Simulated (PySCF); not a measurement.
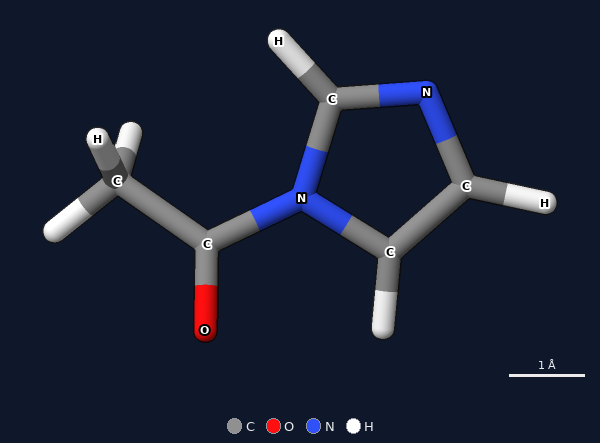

**Figure 1.** The structure as given in the input (stick view, seen on its broad side). Bond lengths as drawn: C–C 1.36 to 1.49 Å, C–H 1.03 to 1.10 Å, C–N 1.27 to 1.42 Å and C–O 1.19 Å.

NMR shielding calculation, with input and output: C5H6N2O

- system: C5H6N2O (1-acetylimidazole), SMILES CC(=O)n1ccnc1
- method: GIAO PBE0/pcSseg-1 NMR shielding, non-relativistic, gas phase (PySCF 2.14.0)

The geometry comes from this level: GFN2-xTB, MD frame at 7350 fs, 250 K. Figures and captions count atoms from 1; the log counts them from 0 in places.

### The input
```
{"job": {"kind": "nmr", "xc": "PBE0", "basis": "pcSseg-1", "pop": false}, "charge": 0, "multiplicity": 1}
C      1.631252    -0.726871     0.678355
C      1.402098    -0.625165    -0.790085
O      1.965234    -1.268057    -1.614036
N      0.383589     0.257265    -1.251059
C     -0.082323     0.244988    -2.559177
C     -0.924121     1.299516    -2.686947
N     -0.946013     1.988962    -1.506150
C     -0.210887     1.374712    -0.672478
H      0.705128    -0.740912     1.183767
H      2.179054    -1.665362     0.871401
H      2.227275     0.071648     1.029407
H      0.212195    -0.552474    -3.140205
H     -1.464987     1.595285    -3.591142
H      0.061539     1.697860     0.315247
```

The first line tells a small driver script what to run in PySCF; the rest is the geometry in Å.

Launched with:
```bash
OMP_NUM_THREADS=1 python <driver script> task.json out
```

### Output
```
coarse grid: 12360 points
cycle   1  E = -378.1698689635  dE =  1.750e+00  |g| = 8.982e-01  |ddm| = 3.492e+00
cycle   2  E = -377.6065701475  dE =  5.633e-01  |g| = 1.940e+00  |ddm| = 2.197e+00
cycle   3  E = -378.3292322394  dE = -7.227e-01  |g| = 1.454e-01  |ddm| = 1.620e+00
cycle   4  E = -378.3331248089  dE = -3.893e-03  |g| = 7.470e-02  |ddm| = 1.630e-01
cycle   5  E = -378.3342331199  dE = -1.108e-03  |g| = 1.812e-02  |ddm| = 5.531e-02
cycle   6  E = -378.3342945843  dE = -6.146e-05  |g| = 5.818e-03  |ddm| = 1.467e-02
cycle   7  E = -378.3343008075  dE = -6.223e-06  |g| = 2.045e-03  |ddm| = 5.436e-03
final grid: 121464 points
cycle   8  E = -378.3892189626  dE = -2.587e-05  |g| = 1.153e-02  |ddm| = 3.125e-02
cycle   9  E = -378.3891527174  dE =  6.625e-05  |g| = 2.200e-02  |ddm| = 2.274e-02
cycle  10  E = -378.3892449233  dE = -9.221e-05  |g| = 2.166e-03  |ddm| = 1.556e-02
cycle  11  E = -378.3892458910  dE = -9.677e-07  |g| = 3.051e-04  |ddm| = 1.651e-03
cycle  12  E = -378.3892459044  dE = -1.335e-08  |g| = 1.908e-04  |ddm| = 3.843e-04
cycle  13  E = -378.3892459120  dE = -7.598e-09  |g| = 4.289e-05  |ddm| = 1.594e-04
cycle  14  E = -378.3892459124  dE = -3.554e-10  |g| = 1.595e-05  |ddm| = 4.118e-05
```

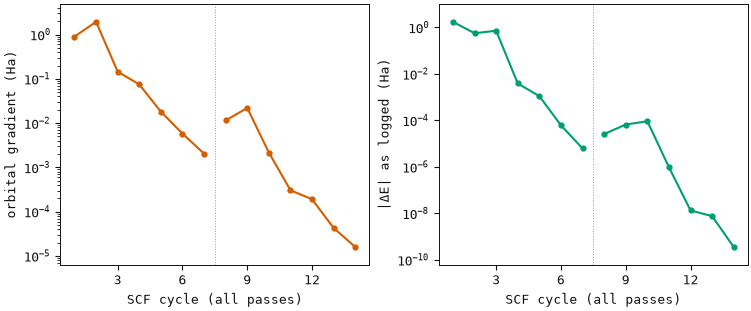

**Figure 2.** Convergence of the self-consistent field: orbital gradient and size of the energy change against the SCF cycle. The dotted line marks the change from a coarse to the final integration grid. The first 7 cycles use a coarse grid, the final grid takes over at cycle 8, and the field converges after 14 cycles in all.

```
converged SCF energy = -378.3892459124

GIAO shielding tensors (ppm)
atom      isotropic    diamagn.    paramagn.     s11        s22        s33       span
  0 C      166.020     251.338     -85.318    145.507    156.394    196.159     50.652
  1 C       17.515     246.692    -229.177    -91.352     58.270     85.628    176.980
  2 O     -193.219     397.506    -590.725   -589.407   -286.728    296.478    885.884
  3 N       12.410     333.449    -321.039    -51.648    -19.971    108.849    160.497
  4 C       60.359     249.060    -188.701    -28.848     61.141    148.784    177.631
  5 C       53.869     259.866    -205.997    -27.281     59.520    129.368    156.649
  6 N      -38.594     331.805    -370.399   -266.861    -95.147    246.225    513.087
  7 C       54.189     252.982    -198.793    -15.601     63.923    114.245    129.846
  8 H       30.002      33.030      -3.028     26.004     29.986     34.016      8.013
  9 H       28.874      27.658       1.216     24.817     27.303     34.502      9.685
 10 H       29.845      29.692       0.154     26.235     28.571     34.730      8.495
 11 H       24.640      33.380      -8.740     21.606     24.436     27.877      6.271
 12 H       24.064      29.689      -5.626     21.289     24.218     26.684      5.395
 13 H       24.280      32.338      -8.058     20.418     25.510     26.913      6.494
```

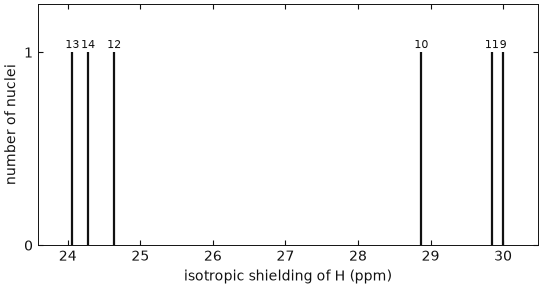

**Figure 3.** Isotropic shieldings of the hydrogen nuclei in this fixed geometry, labelled by atom number; shielding grows to the right, so chemical shift grows to the left. The least shielded is H13 (24.1 ppm), the most shielded H9 (30.0 ppm).

### Results in brief

| quantity | value |
| --- | --- |
| outcome | converged |
| total energy | −378.389246 hartree |
| HOMO | −7.16 eV |
| LUMO | −1.26 eV |
| dipole moment | 2.60 D |
| isotropic shielding, C | 17.5 to 166.0 ppm |
| isotropic shielding, O | −193.2 ppm |
| isotropic shielding, N | −38.6 to 12.4 ppm |
| isotropic shielding, H | 24.1 to 30.0 ppm |
| hardware | 1 CPU thread, shared host |
| wall time | 18 s |
| peak memory | 0.79 GiB |

Hardware used: one thread of Arm Neoverse V1. The machine was shared with other jobs.
